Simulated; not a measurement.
**Transmission past a defect: armchair GaN nanoribbon (N = 4, H edges), Pt in place of one edge or surface Ga**

Aim: how much does this defect scatter, and at which energies?

Program: an electronic-structure code. Level of theory: DFT PBE, plane waves, PAW; relaxation of a wire's period, in the first sound run; inputs show where later runs differ. Results are calculated unless marked as measured.

**1. The starting structure**

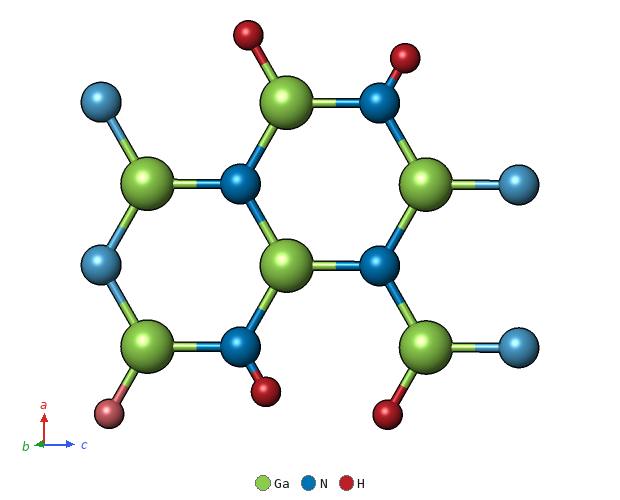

The starting structure, seen from the side, with the c axis across the page (gallium green, nitrogen blue, hydrogen red). Some periodic images of atoms are drawn too.

The cell holds 12 atoms: 4 Ga, 4 N and 4 H. Cell: a = 14.456 Å, b = 7.000 Å, c = 5.550 Å, α = 90.0°, β = 90.0°, γ = 90.0°. Vacuum lies along a and b. The structure's axis is c.

As a file:

```xyz
12
Lattice="14.4560 0.0000 0.0000 0.0000 7.0000 0.0000 0.0000 0.0000 5.5500" Properties=species:S:1:pos:R:3
Ga    4.8250    3.5000    0.0000
Ga    8.0293    3.5000    0.0000
N     4.8250    3.5000    1.8500
N     8.0293    3.5000    1.8500
H    10.9565    3.5000    2.0100
H     3.9417    3.5000    2.3600
Ga    6.4272    3.5000    2.7750
Ga    9.6315    3.5000    2.7750
N     6.4272    3.5000    4.6250
N     9.6315    3.5000    4.6250
H     3.5000    3.5000    4.7850
H    10.5148    3.5000    5.1350
```

**2. Relaxing the period**

Band widths follow the bond lengths, so the wire is relaxed first. The atoms and the third cell vector are free; the box across stays fixed as vacuum. A Fermi-Dirac smearing is set since the result may be a metal. The pressure printed is a third of the stress's trace over the whole box, vacuum included; only the stress along the axis is relaxed.

The input, input.yaml:

```yaml
crystal:
  lattice:
    - [14.456, 0.0, 0.0]
    - [0.0, 7.0, 0.0]
    - [0.0, 0.0, 5.55]
  atoms:
    - { symbol: Ga, position: [0.33377275, 0.5, 0.0] }
    - { symbol: Ga, position: [0.555431161, 0.5, 0.0] }
    - { symbol: "N", position: [0.33377275, 0.5, 0.333333333] }
    - { symbol: "N", position: [0.555431161, 0.5, 0.333333333] }
    - { symbol: H, position: [0.757919115, 0.5, 0.362162162] }
    - { symbol: H, position: [0.272666917, 0.5, 0.425225225] }
    - { symbol: Ga, position: [0.444601955, 0.5, 0.5] }
    - { symbol: Ga, position: [0.666260367, 0.5, 0.5] }
    - { symbol: "N", position: [0.444601955, 0.5, 0.833333333] }
    - { symbol: "N", position: [0.666260367, 0.5, 0.833333333] }
    - { symbol: H, position: [0.242114001, 0.5, 0.862162162] }
    - { symbol: H, position: [0.727366199, 0.5, 0.925225225] }
kpoints:
  mp_grid: { grid: [1, 1, 15] }
scf:
  occupations: { method: fermi_dirac, width: 0.05 }
hamiltonian:
  xc: pbe
relax:
  cell: { fix: [a, b, alpha, beta, gamma] }
  max_steps: 60
```

Started as:

```bash
$ dft run input.yaml --threads 4 --pin off --max-ram 16384MiB --backend cpu --events-out ev --progress --plain --runs-dir out
```

Numbers of over 12 decimals in the logs are rounded to 6 here.

The program printed:

```text
Engine: dft, aarch64-unknown-linux-gnu
Pseudopotentials: kind: paw
Pseudopotential: Ga, paw, valence charge 13, recommended cutoff 420 eV (normal), Ga.paw
Pseudopotential: N, paw, valence charge 5, recommended cutoff 420 eV (normal), N.paw
Pseudopotential: H, paw, valence charge 1, recommended cutoff 420 eV (normal), H.paw
Functional definition: PBE
  parameter kappa = 0.804
  parameter beta = 0.066725
  exchange = pbe_x(kappa = kappa, mu = beta*pi^2/3)
  correlation = pbe_c(beta = beta)
Crystal: 12 atoms, lattice volume = 561.616 Å³
Basis set: ecut = 420 eV, 10985 PW (Γ), exchange–correlation on 200×96×80 points (8 copies of the dense FFT grid, shifted against one another)
Bands: 50, of which v1, the nominal top of the filled ones, is band 38 counted from 1 (37 counted from 0)
Symmetry: 4 space group operations
Space group: Pmc21 (ITA 26), of the structure as read, at distance tolerance 8.3e-5 Å
k-points: 8 of 15 (time reversal used)
Non-local potential: Ga, projectors of the file, l = 0: 2, l = 1: 2, l = 2: 3, l = 3: 1
Non-local potential: N, projectors of the file, l = 0: 2, l = 1: 2, l = 2: 1
Non-local potential: H, projectors of the file, l = 0: 2, l = 1: 1
PAW form: soft (Blöchl's): semilocal exchange-correlation on the pseudo side does not see the compensation charge
PAW one-centre angular grid: Ga, 590 points (default); XC on 64 Gauss nodes
PAW one-centre angular grid: N, 110 points (default); XC on 64 Gauss nodes
PAW one-centre angular grid: H, 110 points (default); XC on 64 Gauss nodes
Initial density: superposition of atomic densities (neutral atoms: chi_scale 0, normalization atom), corrected by the library's trained network
Initial wavefunctions: pseudopotential atomic-orbital guess
Functional: x = pbe(κ = 0.804, μ = 0.219515), c = pbe(β = 0.066725)
SCF iter   1: F=—  HF=-16732.052448 eV  |F-HF|=—  |Δ(HF+E_count)|=         —  Δρ=1.92e-3  dr2=1.43e-2  ethr=1.77e-3  ⟨swp⟩=7.6  Hψ=1879  notcnv=0  defer=1
preconditioner: auto → Resta (q_TF=auto, 1.955 Å⁻¹)  ε∞=1.8  [insulator: Δε(μ)=3.186 eV  Ē_g=14.820 eV  σ=0.050 eV  W_gap=1.00  n_scr=70 (ndim 8)  ℏωp=13.7 eV  f_vac=0.673  D(μ)=0.00/eV (n_scr^D=0)  ε∞_Penn≈1.8  vacuum switching on, ρ_ref=1.6e-2 e/Å³]
SCF iter   2: F=—  HF=-16732.061020 eV  |F-HF|=—  |Δ(HF+E_count)|=   8.57e-3  Δρ=8.74e-4  dr2=3.92e-3  ethr=1.88e-5  ⟨swp⟩=2.0  Hψ=634  notcnv=0  defer=42
SCF iter   3: F=—  HF=-16732.063995 eV  |F-HF|=—  |Δ(HF+E_count)|=   2.98e-3  Δρ=5.29e-4  dr2=1.35e-3  ethr=5.16e-6  ⟨swp⟩=2.0  Hψ=668  notcnv=0  defer=42
SCF iter   4: F=—  HF=-16732.064509 eV  |F-HF|=—  |Δ(HF+E_count)|=   5.14e-4  Δρ=1.27e-4  dr2=9.77e-5  ethr=1.77e-6  ⟨swp⟩=2.6  Hψ=715  notcnv=0  defer=42
SCF iter   5: F=—  HF=-16732.064365 eV  |F-HF|=—  |Δ(HF+E_count)|=   1.44e-4  Δρ=4.87e-5  dr2=1.38e-5  ethr=1.29e-7  ⟨swp⟩=2.0  Hψ=691  notcnv=0  defer=42
SCF iter   6: F=—  HF=-16732.064368 eV  |F-HF|=—  |Δ(HF+E_count)|=   3.23e-6  Δρ=1.73e-5  dr2=1.37e-6  ethr=1.82e-8  ⟨swp⟩=2.0  Hψ=470  notcnv=0  defer=42
SCF iter   7: F=—  HF=-16732.064369 eV  |F-HF|=—  |Δ(HF+E_count)|=   1.18e-6  Δρ=6.16e-6  dr2=1.74e-7  ethr=1.80e-9  ⟨swp⟩=2.0  Hψ=658  notcnv=0  defer=42
SCF iter   8: F=-16732.064369 eV  HF=-16732.064369 eV  |F-HF|=2.20e-8  |Δ(HF+E_count)|=   1.77e-7  Δρ=1.43e-6  dr2=7.86e-9  ethr=1.32e-10  ⟨swp⟩=5.0  Hψ=1367  notcnv=0
SCF 1 converged in 8 iterations: F = -16732.064369 eV  dr2 = 7.86e-9
  greatest PAW one-centre occupation: 0.996 electrons in one spin orbital (limit 2), on the Ga atom at site 0 (counted from 0), in its partial waves of l = 2
relax step   1: F+E_penalty+E_count = -16732.06436924 eV  Δ(F+E_penalty+E_count) = +0.000e0 eV  max|allowed force component| = 5.161e-1 eV/Å  Δτ_max = 0.0000 Å  P = +0.062 GPa  Ω = 561.616 Å³  fix = [a, b, alpha, beta, gamma]  reactions: a +0.008, b +0.154 GPa  (8 SCF iters, dr2 threshold 1.00e-7 eV, accepted)
Crystal: 12 atoms, lattice volume = 562.928 Å³
Basis set: ecut = 420 eV, 10997 PW (Γ), exchange–correlation on 200×96×80 points (8 copies of the dense FFT grid, shifted against one another)
Initial density: handed on by an earlier stage of this run
Initial wavefunctions: those handed on with the density
iter 1 solved again at ethr=8.73e-5 eV; its pass at ethr=3.10e-3 eV (dr2=6.63e-2 eV) is discarded
SCF iter   1: F=—  HF=-16732.165354 eV  |F-HF|=—  |Δ(HF+E_count)|=         —  Δρ=4.09e-3  dr2=7.08e-2  ethr=8.73e-5  ⟨swp⟩=2.2  Hψ=2052  notcnv=0
preconditioner: auto → Resta (q_TF=auto, 1.954 Å⁻¹)  ε∞=1.8  [insulator: Δε(μ)=3.239 eV  Ē_g=14.810 eV  σ=0.050 eV  W_gap=1.00  n_scr=70 (ndim 8)  ℏωp=13.6 eV  f_vac=0.673  D(μ)=0.00/eV (n_scr^D=0)  ε∞_Penn≈1.8  vacuum switching on, ρ_ref=1.6e-2 e/Å³]
SCF iter   2: F=—  HF=-16732.146969 eV  |F-HF|=—  |Δ(HF+E_count)|=   1.84e-2  Δρ=1.86e-3  dr2=9.59e-3  ethr=8.73e-5  ⟨swp⟩=2.4  Hψ=614  notcnv=0
SCF iter   3: F=—  HF=-16732.146245 eV  |F-HF|=—  |Δ(HF+E_count)|=   7.24e-4  Δρ=7.77e-4  dr2=2.86e-3  ethr=1.26e-5  ⟨swp⟩=2.1  Hψ=702  notcnv=0
SCF iter   4: F=—  HF=-16732.145729 eV  |F-HF|=—  |Δ(HF+E_count)|=   5.16e-4  Δρ=2.48e-4  dr2=1.81e-4  ethr=3.76e-6  ⟨swp⟩=2.0  Hψ=702  notcnv=0
SCF iter   5: F=—  HF=-16732.145577 eV  |F-HF|=—  |Δ(HF+E_count)|=   1.52e-4  Δρ=8.01e-5  dr2=3.50e-5  ethr=2.38e-7  ⟨swp⟩=2.0  Hψ=560  notcnv=0
SCF iter   6: F=—  HF=-16732.145575 eV  |F-HF|=—  |Δ(HF+E_count)|=   1.62e-6  Δρ=2.52e-5  dr2=3.13e-6  ethr=4.60e-8  ⟨swp⟩=2.0  Hψ=517  notcnv=0
SCF iter   7: F=-16732.145576 eV  HF=-16732.145576 eV  |F-HF|=1.25e-7  |Δ(HF+E_count)|=   7.69e-7  Δρ=8.43e-6  dr2=2.63e-7  ethr=1.58e-9  ⟨swp⟩=5.0  Hψ=1379  notcnv=0
SCF 2 converged in 7 iterations: F = -16732.145576 eV  dr2 = 2.63e-7
  greatest PAW one-centre occupation: 0.996 electrons in one spin orbital (limit 2), on the Ga atom at site 7 (counted from 0), in its partial waves of l = 2
relax step   2: F+E_penalty+E_count = -16732.14557590 eV  Δ(F+E_penalty+E_count) = -8.121e-2 eV  max|allowed force component| = 2.419e-1 eV/Å  Δτ_max = 0.0483 Å  P = +0.017 GPa  Ω = 562.928 Å³  energy of the carried Pulay correction = -7.562e-4 eV  fix = [a, b, alpha, beta, gamma]  reactions: a -0.028, b +0.153 GPa  (7 SCF iters, dr2 threshold 1.20e-6 eV, accepted)
Crystal: 12 atoms, lattice volume = 564.362 Å³
Basis set: ecut = 420 eV, 11021 PW (Γ), exchange–correlation on 200×96×80 points (8 copies of the dense FFT grid, shifted against one another)
iter 1 solved again at ethr=3.62e-5 eV; its pass at ethr=3.10e-3 eV (dr2=2.75e-2 eV) is discarded
SCF iter   1: F=—  HF=-16732.162985 eV  |F-HF|=—  |Δ(HF+E_count)|=         —  Δρ=2.44e-3  dr2=2.32e-2  ethr=3.62e-5  ⟨swp⟩=2.5  Hψ=1790  notcnv=0
preconditioner: auto → Resta (q_TF=auto, 1.953 Å⁻¹)  ε∞=1.8  [insulator: Δε(μ)=3.230 eV  Ē_g=14.797 eV  σ=0.050 eV  W_gap=1.00  n_scr=70 (ndim 8)  ℏωp=13.6 eV  f_vac=0.674  D(μ)=0.00/eV (n_scr^D=0)  ε∞_Penn≈1.8  vacuum switching on, ρ_ref=1.6e-2 e/Å³]
SCF iter   2: F=—  HF=-16732.157366 eV  |F-HF|=—  |Δ(HF+E_count)|=   5.62e-3  Δρ=1.08e-3  dr2=3.28e-3  ethr=3.06e-5  ⟨swp⟩=2.0  Hψ=512  notcnv=0
SCF iter   3: F=—  HF=-16732.157228 eV  |F-HF|=—  |Δ(HF+E_count)|=   1.38e-4  Δρ=5.12e-4  dr2=1.46e-3  ethr=4.32e-6  ⟨swp⟩=2.0  Hψ=704  notcnv=0
SCF iter   4: F=—  HF=-16732.156976 eV  |F-HF|=—  |Δ(HF+E_count)|=   2.52e-4  Δρ=1.51e-4  dr2=8.28e-5  ethr=1.92e-6  ⟨swp⟩=2.0  Hψ=699  notcnv=0
SCF iter   5: F=—  HF=-16732.156840 eV  |F-HF|=—  |Δ(HF+E_count)|=   1.36e-4  Δρ=5.03e-5  dr2=1.32e-5  ethr=1.09e-7  ⟨swp⟩=2.0  Hψ=632  notcnv=0
SCF iter   6: F=-16732.156840 eV  HF=-16732.156840 eV  |F-HF|=1.83e-7  |Δ(HF+E_count)|=   3.43e-8  Δρ=1.54e-5  dr2=1.01e-6  ethr=1.58e-9  ⟨swp⟩=3.6  Hψ=1550  notcnv=0
SCF 3 converged in 6 iterations: F = -16732.156840 eV  dr2 = 1.01e-6
relax step   3: F+E_penalty+E_count = -16732.15684013 eV  Δ(F+E_penalty+E_count) = -1.126e-2 eV  max|allowed force component| = 6.906e-2 eV/Å  Δτ_max = 0.0326 Å  P = +0.041 GPa  Ω = 564.362 Å³  energy of the carried Pulay correction = -1.581e-3 eV  fix = [a, b, alpha, beta, gamma]  reactions: a +0.023, b +0.151 GPa  (6 SCF iters, dr2 threshold 1.20e-6 eV, accepted)
[...]
relax step   4: F+E_penalty+E_count = -16732.15742196 eV  Δ(F+E_penalty+E_count) = -5.818e-4 eV  max|allowed force component| = 2.444e-2 eV/Å  Δτ_max = 0.0107 Å  P = +0.051 GPa  Ω = 564.601 Å³  energy of the carried Pulay correction = -1.718e-3 eV  fix = [a, b, alpha, beta, gamma]  reactions: a +0.007, b +0.151 GPa  (6 SCF iters, dr2 threshold 2.98e-7 eV, accepted)
[...]
relax step   5: F+E_penalty+E_count = -16732.15738830 eV  Δ(F+E_penalty+E_count) = +3.366e-5 eV  max|allowed force component| = 4.751e-3 eV/Å  Δτ_max = 0.0031 Å  P = +0.051 GPa  Ω = 564.754 Å³  energy of the carried Pulay correction = -1.806e-3 eV  fix = [a, b, alpha, beta, gamma]  reactions: a +0.004, b +0.150 GPa  (6 SCF iters, dr2 threshold 3.73e-8 eV, accepted)
Initial wavefunctions: pseudopotential atomic-orbital guess (no wavefunctions were taken with the density)
iter 1 solved again at ethr=1.62e-7 eV; its pass at ethr=3.10e-3 eV (dr2=1.23e-4 eV) is discarded
SCF iter   1: F=—  HF=-16732.154715 eV  |F-HF|=—  |Δ(HF+E_count)|=         —  Δρ=8.73e-5  dr2=1.13e-6  ethr=1.62e-7  ⟨swp⟩=3.1  Hψ=2908  notcnv=0
preconditioner: auto → Resta (q_TF=auto, 1.953 Å⁻¹)  ε∞=1.8  [insulator: Δε(μ)=3.232 eV  Ē_g=14.789 eV  σ=0.050 eV  W_gap=1.00  n_scr=70 (ndim 8)  ℏωp=13.6 eV  f_vac=0.673  D(μ)=0.00/eV (n_scr^D=0)  ε∞_Penn≈1.8  vacuum switching on, ρ_ref=1.6e-2 e/Å³]
SCF iter   2: F=—  HF=-16732.157541 eV  |F-HF|=—  |Δ(HF+E_count)|=   2.83e-3  Δρ=4.38e-5  dr2=3.04e-7  ethr=1.49e-9  ⟨swp⟩=2.8  Hψ=754  notcnv=0
SCF iter   3: F=—  HF=-16732.158980 eV  |F-HF|=—  |Δ(HF+E_count)|=   1.44e-3  Δρ=8.61e-6  dr2=1.43e-7  ethr=4.00e-10  ⟨swp⟩=3.0  Hψ=794  notcnv=0
SCF iter   4: F=—  HF=-16732.159051 eV  |F-HF|=—  |Δ(HF+E_count)|=   7.09e-5  Δρ=1.65e-6  dr2=1.23e-8  ethr=1.88e-10  ⟨swp⟩=3.5  Hψ=807  notcnv=0
SCF iter   5: F=—  HF=-16732.159055 eV  |F-HF|=—  |Δ(HF+E_count)|=   4.49e-6  Δρ=9.81e-7  dr2=6.90e-9  ethr=1.62e-11  ⟨swp⟩=3.0  Hψ=555  notcnv=0
SCF iter   6: F=—  HF=-16732.159056 eV  |F-HF|=—  |Δ(HF+E_count)|=   4.21e-7  Δρ=4.43e-7  dr2=1.32e-9  ethr=9.08e-12  ⟨swp⟩=2.1  Hψ=705  notcnv=0
SCF iter   7: F=-16732.159056 eV  HF=-16732.159056 eV  |F-HF|=5.60e-10  |Δ(HF+E_count)|=   1.74e-8  Δρ=9.49e-8  dr2=4.73e-11  ethr=1.00e-12  ⟨swp⟩=3.6  Hψ=1536  notcnv=0
SCF 6 converged in 7 iterations: F = -16732.159056 eV  dr2 = 4.73e-11
relax step   6: F+E_penalty+E_count = -16732.15905564 eV  Δ(F+E_penalty+E_count) = -1.667e-3 eV  max|allowed force component| = 4.521e-3 eV/Å  Δτ_max = 0.0000 Å  P = +0.054 GPa  Ω = 564.754 Å³  fix = [a, b, alpha, beta, gamma]  reactions: a +0.002, b +0.161 GPa  stress off target by 1.54e-4 GPa on what of the cell is left free  SCF on the basis re-selected at this cell (its energy is not comparable with the rows above)  (7 SCF iters)
basis re-selected at this cell: Δ(F+E_penalty+E_count) = -1.667e-3 eV, ΔP = +0.004 GPa vs the last step (what re-selecting the basis moved, of the pressure what is left beyond the Pulay correction that the steps carried, after the strain that the cell walked since its last selection, with what the two solves' SCF thresholds leave and, on support functions, any second-order correction that the steps lacked; it is no m [...]
SCF converged after 7 iterations
Free energy (F): -16732.159056 eV
Harris-Foulkes:  -16732.159056 eV  (|F-HF|=5.60e-10)
Internal energy: -16732.159056 eV  (E = F + TS)
E sigma→0 (E₀):  -16732.159056 eV
Fermi energy:    -1.298327 eV
--- Per-component energies (eV) ---
  E_band       = -937.079056
  E_kinetic    = 1033.715898
  E_local      = -25355.753367  (includes V_loc(G=0)·N_el)
  E_nonlocal   = 1894.601781
  E_hartree    = 11899.319870
  E_xc         = -546.091521
  E_vxc        = -574.905011  (∫ρ·V_xc dr)
  E_paw        = -8472.761261  (= ΣΔE_a)
  E_vpaw       = -1733.371996  (= ΣTr[D̂ρ^β])
  E_aug_tail   = -0.005216  (compensation charges beyond the density's cutoff)
  E_ewald      = 2814.814760
  E_smearing   = -0.000000  (= −TS)
  E_closure    = -0.000000  (closes the sum)
  Σ components = -16732.159056   (vs F -16732.159056, Δ=0.00e0)
--- Forces (eV/Å), atoms counted from 1 ---
  atom   1  Ga    -0.00087142     0.00000000    -0.00024517
  atom   2  Ga     0.00163416    -0.00000000    -0.00114093
  atom   3  N      0.00452132    -0.00000000     0.00163215
  atom   4  N     -0.00046687     0.00000000     0.00006089
  atom   5  H      0.00083341    -0.00000000     0.00000059
  atom   6  H     -0.00304281     0.00000000    -0.00030812
  atom   7  Ga    -0.00163416     0.00000000    -0.00114093
  atom   8  Ga     0.00087142    -0.00000000    -0.00024517
  atom   9  N      0.00046687    -0.00000000     0.00006089
  atom  10  N     -0.00452132     0.00000000     0.00163215
  atom  11  H     -0.00083341     0.00000000     0.00000059
  atom  12  H      0.00304281    -0.00000000    -0.00030812
  max |Σ_I F_I| component: 1.19e-6 eV/Å
--- Stress (GPa, compression-positive) ---
        0.001661      -0.000000       0.000000
       -0.000000       0.161104       0.000000
        0.000000       0.000000       0.000154
  P = ⅓ Tr σ = 0.0543 GPa (0.543 kbar)
--- Relaxed structure (5 steps of the walk, 5 accepted, 1 SCFs on fresh bases) ---
  F+E_penalty+E_count = -16732.15905564 eV   max|allowed force component| = 4.521e-3 eV/Å   (the final SCF, on the basis selected at the relaxed cell)
  cell:  # Å, volume = 564.7543 Å³
    - [14.456, 0.0, 0.0]
    - [0.0, 7.0, 0.0]
    - [0.0, 0.0, 5.581018]
  atoms:
    - { symbol: Ga, position: [0.331251, 0.5, -0.00138429] }
    - { symbol: Ga, position: [0.554079, 0.5, 0.0066807] }
    - { symbol: N, position: [0.339034, 0.5, 0.326642] }
    - { symbol: N, position: [0.556713, 0.5, 0.338569] }
    - { symbol: H, position: [0.763010, 0.5, 0.363976] }
    - { symbol: H, position: [0.278394, 0.5, 0.419571] }
    - { symbol: Ga, position: [0.445954, 0.5, 0.506681] }
    - { symbol: Ga, position: [0.668782, 0.5, 0.498616] }
    - { symbol: N, position: [0.443320, 0.5, 0.838569] }
    - { symbol: N, position: [0.660999, 0.5, 0.826642] }
    - { symbol: H, position: [0.237023, 0.5, 0.863976] }
    - { symbol: H, position: [0.721639, 0.5, 0.919571] }
```

It took 27 s on 4 threads of Arm Neoverse V2, shared host; peak memory 0.96 GiB.

Relaxation path:

```csv
step,energy less that of the first step (eV),largest force component (eV/Å),pressure (GPa),volume (Å³)
1,0.0000,0.5161,0.06,561.62
2,-0.0812,0.2419,0.02,562.93
3,-0.0925,0.0691,0.04,564.36
4,-0.0931,0.0244,0.05,564.60
5,-0.0930,0.0048,0.05,564.75
6*,-0.0947,0.0045,0.05,564.75
```

Relaxation steps marked * repeat the geometry before them on a plane-wave basis chosen anew for their cell, so energy and pressure can jump there.

The run keeps the 4 symmetry operations that it works with, so distortions that break them were not tested.

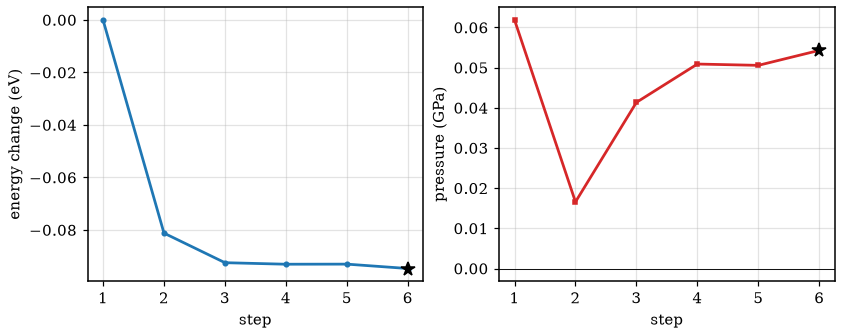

Energy and pressure along the relaxation. Stars mark steps on a basis chosen anew.

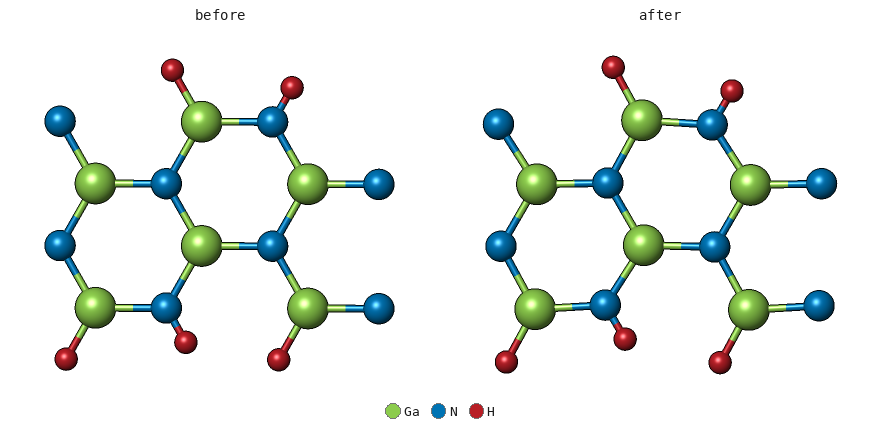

Before and after, at one scale.

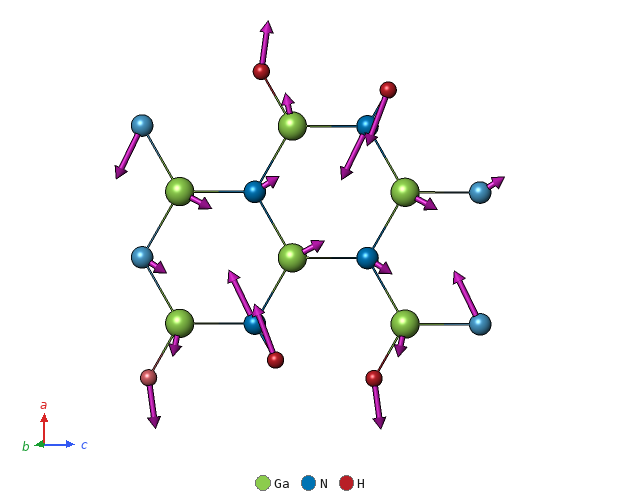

Displacements in the relaxation, exaggerated, measured against the changing cell; the longest in the cell stands for 0.09 Å. Some periodic images of atoms are drawn too.

```csv
cell as run,before,after,change
c (Å),5.550,5.581,+0.6 %
```

The atoms that moved most (Å, along periodic axes as changes of fractional coordinates times the final cell, across vacuum about the mean position):

```csv
atom,dx,dy,dz,length
H6,0.083,0.000,-0.032,0.089
H12,-0.083,0.000,-0.032,0.089
N10,-0.076,0.000,-0.037,0.085
N3,0.076,0.000,-0.037,0.085
H5,0.074,0.000,0.010,0.074
H11,-0.074,0.000,0.010,0.074
Ga7,0.020,0.000,0.037,0.042
Ga2,-0.020,0.000,0.037,0.042
```

The relaxed structure:

```cif
data_structure
_symmetry_space_group_name_H-M 'P 1'
_symmetry_Int_Tables_number 1
_cell_length_a 14.4560
_cell_length_b 7.0000
_cell_length_c 5.5810
_cell_angle_alpha 90.000
_cell_angle_beta 90.000
_cell_angle_gamma 90.000
_cell_volume 564.75
loop_
_atom_site_label
_atom_site_type_symbol
_atom_site_fract_x
_atom_site_fract_y
_atom_site_fract_z
_atom_site_occupancy
Ga1 Ga 0.33125 0.50000 0.99862 1
Ga2 Ga 0.55408 0.50000 0.00668 1
N3 N 0.33903 0.50000 0.32664 1
N4 N 0.55671 0.50000 0.33857 1
H5 H 0.76301 0.50000 0.36398 1
H6 H 0.27839 0.50000 0.41957 1
Ga7 Ga 0.44595 0.50000 0.50668 1
Ga8 Ga 0.66878 0.50000 0.49862 1
N9 N 0.44332 0.50000 0.83857 1
N10 N 0.66100 0.50000 0.82664 1
H11 H 0.23702 0.50000 0.86398 1
H12 H 0.72164 0.50000 0.91957 1
```

Numbers from this step:

```yaml
cell_length_along_the_wire: 5.581 Å
```

The cell's length comes to 5.581 Å with spin left out.

(Continued in part 2 of 5.)

[Logs are printed without paths, hosts, clocks, repeated set-up lines and the standing remarks that a program may print on its own settings, such as how far it seeks lower states.]

[Hosts, paths, dates, database ids (printed as entryN), source tags and the programs' standing remarks are cut or masked in the printed files.]
